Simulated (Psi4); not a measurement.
Run report: CHClFGeN, single-point calculation (part 1 of 2)

The run: single-point calculation of CHClFGeN. Method and program: MP2/def2-SVP, UHF (Psi4 1.11).

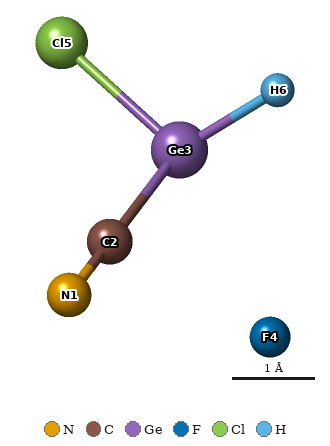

**Figure 1.** The structure as given in the input (ball-and-stick view, seen at an oblique angle; atoms are numbered from 1 in the order of the input). Sticks mark near contacts.

## The input (job.py)
```python
import psi4

psi4.set_memory('1600 MB')
psi4.set_num_threads(1)
psi4.core.set_output_file('run.log', False)

molecule = psi4.geometry("""
N     -3.027549    -2.038084     0.491853
C     -2.534649    -0.998384     0.501253
Ge    -1.753549     0.746816     0.568853
F      1.896000     0.253800    -0.276600
Cl    -2.618249     1.917016    -0.962747
H     -1.873349     1.399316     1.936953
symmetry c1
""")

psi4.set_options({
    'basis': 'def2-SVP',
    'reference': 'uhf',
    'guess_mix': True,
    'num_frozen_docc': 17,
})

psi4.set_options({'reference': 'uhf', 'stability_analysis': 'follow', 'max_attempts': 5})
psi4.energy("scf")
psi4.set_options({'stability_analysis': 'none', 'guess': 'read', 'guess_mix': False})

e = psi4.energy("mp2")
print(f'total energy {e:.8f} hartree = {e * 27.211386:.5f} eV')
for k, v in sorted(psi4.core.scalar_variables().items()):
    print(f'{k:45s} {v:18.10f}')
```

Machine: 1 thread of Intel Xeon (Granite Rapids), 64 GiB of memory available, shared host.

Run as:
```bash
python job.py
```

## What the program printed
```
=> Loading Basis Set <=

    Name: DEF2-SVP
    Role: ORBITAL
    Keyword: BASIS

         ---------------------------------------------------------
                                   SCF
                              UHF Reference
                        1 Threads,   1525 MiB Core
         ---------------------------------------------------------

  ==> Geometry <==

    Molecular point group: c1
    Full point group: C1

    Geometry (in Angstrom), charge = 0, multiplicity = 1:

       Center              X                  Y                   Z               Mass
    ------------   -----------------  -----------------  -----------------  -----------------
         N           -1.349947277686    -2.605893933198     0.375753293331    14.003074004430
         C           -0.857047277686    -1.566193933198     0.385153293331    12.000000000000
         GE          -0.075947277686     0.179006066802     0.452753293331    73.921177761000
         F            3.573601722314    -0.314009933198    -0.392699706669    18.998403162730
         CL          -0.940647277686     1.349206066802    -1.078846706669    34.968852682000
         H           -0.195747277686     0.831506066802     1.820853293331     1.007825032230

  Running in c1 symmetry.

  Rotational constants: A =      0.06511  B =      0.04830  C =      0.03200 [cm^-1]
  Rotational constants: A =   1952.07551  B =   1447.92019  C =    959.34679 [MHz]
  Nuclear repulsion =  365.194318402832550

  Charge       = 0
  Multiplicity = 1
  Electrons    = 72
  Nalpha       = 36
  Nbeta        = 36

  ==> Algorithm <==

  SCF Algorithm Type is DF.
  DIIS enabled.
  MOM disabled.
  Fractional occupation disabled.
  Guess Type is SAD.
  Energy threshold   = 1.00e-06
  Density threshold  = 1.00e-06
  Integral threshold = 1.00e-12

  ==> Primary Basis <==

  Basis Set: DEF2-SVP
    Blend: DEF2-SVP
    Number of shells: 41
    Number of basis functions: 97
    Number of Cartesian functions: 104
    Spherical Harmonics?: true
    Max angular momentum: 2

   => Loading Basis Set <=

    Name: (DEF2-SVP AUX)
    Role: JKFIT
    Keyword: DF_BASIS_SCF

  ==> Integral Setup <==

  DFHelper Memory: AOs need 0.045 GiB; user supplied 1.118 GiB.
  SCF_SUBTYPE=INCORE selected. In-core MEM_DF algorithm will be used.
  Using in-core AOs.

  ==> MemDFJK: Density-Fitted J/K Matrices <==

    J tasked:                   Yes
    K tasked:                   Yes
    wK tasked:                   No
    Memory [MiB]:              1144
    Algorithm:                 Core
    Schwarz Cutoff:           1E-12
    Mask sparsity (%):      13.0301
    Fitting Condition:        1E-10

   => Auxiliary Basis Set <=

  Basis Set: (DEF2-SVP AUX)
    Blend: DEF2-UNIVERSAL-JKFIT
    Number of shells: 179
    Number of basis functions: 641
    Number of Cartesian functions: 821
    Spherical Harmonics?: true
    Max angular momentum: 5

  Minimum eigenvalue in the overlap matrix is 3.9775677186E-03.
  Reciprocal condition number of the overlap matrix is 1.0175435489E-03.
    Using symmetric orthogonalization.

  ==> Pre-Iterations <==

  SCF Guess: Superposition of Atomic Densities via on-the-fly atomic UHF (no occupation information).

   -------------------------
    Irrep   Nso     Nmo
   -------------------------
     A         97      97
   -------------------------
    Total      97      97
   -------------------------

  ==> Iterations <==

                           Total Energy        Delta E     RMS |[F,P]|

   @DF-UHF iter SAD: -2721.26057969713884   -2.72126e+03   0.00000e+00
  Mixing beta HOMO/LUMO orbitals (36,37)
   @DF-UHF iter   1: -2725.27611532336186   -4.01554e+00   2.19353e-02 DIIS/ADIIS
   @DF-UHF iter   2: -2725.43806067379319   -1.61945e-01   1.92891e-02 DIIS/ADIIS
   @DF-UHF iter   3: -2725.73095446112393   -2.92894e-01   1.51336e-02 DIIS/ADIIS
   @DF-UHF iter   4: -2726.41162349421256   -6.80669e-01   1.59310e-03 DIIS/ADIIS
   @DF-UHF iter   5: -2726.41695921210339   -5.33572e-03   1.30253e-03 DIIS/ADIIS
   @DF-UHF iter   6: -2726.42496625011700   -8.00704e-03   2.98992e-04 DIIS/ADIIS
   @DF-UHF iter   7: -2726.43026739423431   -5.30114e-03   4.32161e-04 DIIS/ADIIS
   @DF-UHF iter   8: -2726.42649120268607    3.77619e-03   2.92813e-04 DIIS/ADIIS
   @DF-UHF iter   9: -2726.42538912744840    1.10208e-03   1.69750e-04 DIIS/ADIIS
   @DF-UHF iter  10: -2726.42594906798513   -5.59941e-04   9.96910e-05 DIIS
   @DF-UHF iter  11: -2726.42654298616480   -5.93918e-04   8.93179e-05 DIIS
   @DF-UHF iter  12: -2726.42680775998451   -2.64774e-04   6.33652e-05 DIIS
   @DF-UHF iter  13: -2726.42706735037336   -2.59590e-04   6.53422e-05 DIIS
   @DF-UHF iter  14: -2726.42715337374193   -8.60234e-05   2.17896e-05 DIIS
   @DF-UHF iter  15: -2726.42719105223159   -3.76785e-05   2.43633e-05 DIIS
   @DF-UHF iter  16: -2726.42720002808755   -8.97586e-06   7.99582e-06 DIIS
   @DF-UHF iter  17: -2726.42720170178063   -1.67369e-06   1.02639e-05 DIIS
   @DF-UHF iter  18: -2726.42720368216442   -1.98038e-06   1.13834e-05 DIIS
   @DF-UHF iter  19: -2726.42720729487837   -3.61271e-06   8.18381e-06 DIIS
   @DF-UHF iter  20: -2726.42721102833457   -3.73346e-06   3.80605e-06 DIIS
   @DF-UHF iter  21: -2726.42721169101287   -6.62678e-07   2.14837e-06 DIIS
   @DF-UHF iter  22: -2726.42721169380093   -2.78806e-09   1.40314e-06 DIIS
   @DF-UHF iter  23: -2726.42721174322332   -4.94224e-08   1.10540e-06 DIIS
   @DF-UHF iter  24: -2726.42721176870646   -2.54831e-08   9.19447e-07 DIIS
  Energy and wave function converged.

    Negative totally symmetric eigenvalue detected: -0.238916
    Wavefunction unstable!
    Lowest UHF->UHF stability eigenvalues:
       A -0.238916

    Rotating orbitals by 0.5 * pi / 2 radians along unstable eigenvector.
    Running SCF again with the rotated orbitals.
   @DF-UHF iter  25: -2726.22759070087204   -2.72623e+03   6.07684e-03 DIIS/ADIIS
   @DF-UHF iter  26: -2726.48900543570608   -2.61415e-01   4.04456e-03 DIIS/ADIIS
   @DF-UHF iter  27: -2726.56388033707708   -7.48749e-02   6.78687e-04 DIIS/ADIIS
   @DF-UHF iter  28: -2726.56991692073689   -6.03658e-03   3.81586e-04 DIIS/ADIIS
   @DF-UHF iter  29: -2726.57088907132720   -9.72151e-04   1.72091e-04 DIIS/ADIIS
   @DF-UHF iter  30: -2726.57124699840460   -3.57927e-04   6.21162e-05 DIIS
   @DF-UHF iter  31: -2726.57131410101965   -6.71026e-05   3.21864e-05 DIIS
   @DF-UHF iter  32: -2726.57133253191387   -1.84309e-05   2.24154e-05 DIIS
   @DF-UHF iter  33: -2726.57135099529796   -1.84634e-05   1.96200e-05 DIIS
   @DF-UHF iter  34: -2726.57137409478992   -2.30995e-05   1.73770e-05 DIIS
   @DF-UHF iter  35: -2726.57141712472003   -4.30299e-05   1.32828e-05 DIIS
   @DF-UHF iter  36: -2726.57144719327653   -3.00686e-05   9.65811e-06 DIIS
   @DF-UHF iter  37: -2726.57145792131951   -1.07280e-05   7.47953e-06 DIIS
   @DF-UHF iter  38: -2726.57146566525762   -7.74394e-06   4.94709e-06 DIIS
   @DF-UHF iter  39: -2726.57146892655010   -3.26129e-06   2.76793e-06 DIIS
   @DF-UHF iter  40: -2726.57146965457150   -7.28021e-07   1.44877e-06 DIIS
   @DF-UHF iter  41: -2726.57146976563627   -1.11065e-07   1.09017e-06 DIIS
   @DF-UHF iter  42: -2726.57146981151345   -4.58772e-08   1.01667e-06 DIIS
   @DF-UHF iter  43: -2726.57146983283974   -2.13263e-08   9.88875e-07 DIIS
    Wavefunction stable under totally symmetric rotations.
    Lowest totally symmetric eigenvalue: 0.000210
    Lowest UHF->UHF stability eigenvalues:
       A 0.000210

    Stability analysis over.

  ==> Post-Iterations <==

   @Spin Contamination Metric:   1.026370824E+00
   @S^2 Expected:                0.000000000E+00
   @S^2 Observed:                1.026370824E+00
   @S   Expected:                0.000000000E+00
   @S   Observed:                0.000000000E+00

    Orbital Energies [Eh]
    ---------------------

    Alpha Occupied:

       1A   -405.284206     2A   -104.813647     3A    -52.210004
       4A    -46.312694     5A    -46.310439     6A    -46.309647
       7A    -26.354616     8A    -15.604670     9A    -11.277494
      10A    -10.577448    11A     -8.052784    12A     -8.049566
      13A     -8.048798    14A     -7.270246    15A     -5.250837
      16A     -5.246516    17A     -5.243667    18A     -1.722606
      19A     -1.720974    20A     -1.718250    21A     -1.716390
      22A     -1.715394    23A     -1.452376    24A     -1.232705
      25A     -1.117490    26A     -0.813795    27A     -0.684079
      28A     -0.684070    29A     -0.636638    30A     -0.571514
      31A     -0.560235    32A     -0.525931    33A     -0.503551
      34A     -0.494568    35A     -0.482110    36A     -0.369087

    Alpha Virtual:

      37A      0.063190    38A      0.080207    39A      0.116494
      40A      0.154972    41A      0.196686    42A      0.224325
      43A      0.254824    44A      0.354249    45A      0.407712
      46A      0.440414    47A      0.518441    48A      0.548385
      49A      0.595376    50A      0.610062    51A      0.624057
      52A      0.745541    53A      0.759084    54A      0.775077
      55A      0.813951    56A      0.865568    57A      0.909373
      58A      0.957096    59A      1.024405    60A      1.041412
      61A      1.057727    62A      1.091614    63A      1.110448
      64A      1.142916    65A      1.172689    66A      1.218659
      67A      1.223097    68A      1.242643    69A      1.343485
      70A      1.399009    71A      1.403663    72A      1.443428
      73A      1.548768    74A      1.578221    75A      1.763454
      76A      1.799191    77A      1.886355    78A      1.902160
      79A      1.986779    80A      2.024598    81A      2.132839
      82A      2.572336    83A      2.576143    84A      2.670980
      85A      2.761304    86A      2.791440    87A      2.804505
      88A      2.955784    89A      3.120451    90A      3.211434
      91A      3.219877    92A      3.412969    93A      3.412974
      94A      3.455648    95A      3.455913    96A      3.472223
      97A      3.713231

    Beta Occupied:

       1A   -405.281439     2A   -104.812583     3A    -52.208394
       4A    -46.310085     5A    -46.309414     6A    -46.308665
       7A    -26.403963     8A    -15.595850     9A    -11.282370
      10A    -10.576308    11A     -8.050881    12A     -8.048240
      13A     -8.046722    14A     -7.264003    15A     -5.245339
      16A     -5.242906    17A     -5.237918    18A     -1.721076
      19A     -1.718803    20A     -1.715051    21A     -1.713491
      22A     -1.712427    23A     -1.642956    24A     -1.217329
      25A     -1.108203    26A     -0.844093    27A     -0.783242
      28A     -0.734750    29A     -0.734700    30A     -0.620769
      31A     -0.557971    32A     -0.546882    33A     -0.500614
      34A     -0.486989    35A     -0.482289    36A     -0.477648

    Beta Virtual:

      37A      0.000099    38A      0.101843    39A      0.140391
      40A      0.176685    41A      0.206119    42A      0.235702
      43A      0.277856    44A      0.365845    45A      0.416124
      46A      0.485332    47A      0.543901    48A      0.567990
      49A      0.615572    50A      0.636490    51A      0.650192
      52A      0.743746    53A      0.763776    54A      0.772165
      55A      0.819698    56A      0.870924    57A      0.913454
      58A      0.965886    59A      1.032305    60A      1.043489
      61A      1.068407    62A      1.104551    63A      1.130369
      64A      1.152873    65A      1.179095    66A      1.225830
      67A      1.227100    68A      1.246205    69A      1.280552
      70A      1.360356    71A      1.377866    72A      1.386072
      73A      1.451760    74A      1.563316    75A      1.772994
      76A      1.804974    77A      1.875477    78A      1.893221
      79A      1.990451    80A      2.028006    81A      2.142237
      82A      2.593733    83A      2.597157    84A      2.682977
      85A      2.774798    86A      2.806321    87A      2.817072
      88A      2.964297    89A      3.125394    90A      3.220032
      91A      3.225554    92A      3.302736    93A      3.324846
      94A      3.325155    95A      3.397304    96A      3.397310
      97A      3.718484

    Final Occupation by Irrep:
              A
    DOCC [    36 ]
    SOCC [     0 ]
    NA   [    36 ]
    NB   [    36 ]

  @DF-UHF Final Energy: -2726.57146983283974

   => Energetics <=

    Nuclear Repulsion Energy =            365.1943184028325504
    One-Electron Energy =               -4521.0481189453985280
    Two-Electron Energy =                1429.2823307097264660
    Total Energy =                      -2726.5714698328397390

  UHF NO Occupations:
  HONO-2 :   34  A 1.9970498
  HONO-1 :   35  A 1.9897418
  HONO-0 :   36  A 1.0780128
  LUNO+0 :   37  A 0.9219872
  LUNO+1 :   38  A 0.0102582
  LUNO+2 :   39  A 0.0029502
  LUNO+3 :   40  A 0.0010233

Computation Completed

Properties will be evaluated at   0.000000,   0.000000,   0.000000 [a0]

Properties computed using the SCF density matrix

 Multipole Moments:

 ------------------------------------------------------------------------------------
     Multipole            Electronic (a.u.)      Nuclear  (a.u.)        Total (a.u.)
 ------------------------------------------------------------------------------------

 L = 1.  Multiply by 2.5417464519 to convert [e a0] to [Debye]
 Dipole X            :          2.7264022           -1.9777174            0.7486847
 Dipole Y            :          2.7787029           -1.8298354            0.9488675
 Dipole Z            :          1.6912485           -1.1802093            0.5110392
 Magnitude           :                                                    1.3122650

 ------------------------------------------------------------------------------------

	total time  =          7 seconds =       0.12 minutes

    SCF Algorithm Type (re)set to DF.

   => Loading Basis Set <=

    Name: DEF2-SVP
    Role: ORBITAL
    Keyword: BASIS

         ---------------------------------------------------------
                                   SCF
                              UHF Reference
                        1 Threads,   1525 MiB Core
         ---------------------------------------------------------

  ==> Geometry <==

    Molecular point group: c1
    Full point group: C1

    Geometry (in Angstrom), charge = 0, multiplicity = 1:
```

Run time: the Psi4 run behind this (6 atoms in its input) took 11 s on one thread of Intel Xeon 6975P-C (Granite Rapids). The machine was shared with other jobs, which can slow a run.
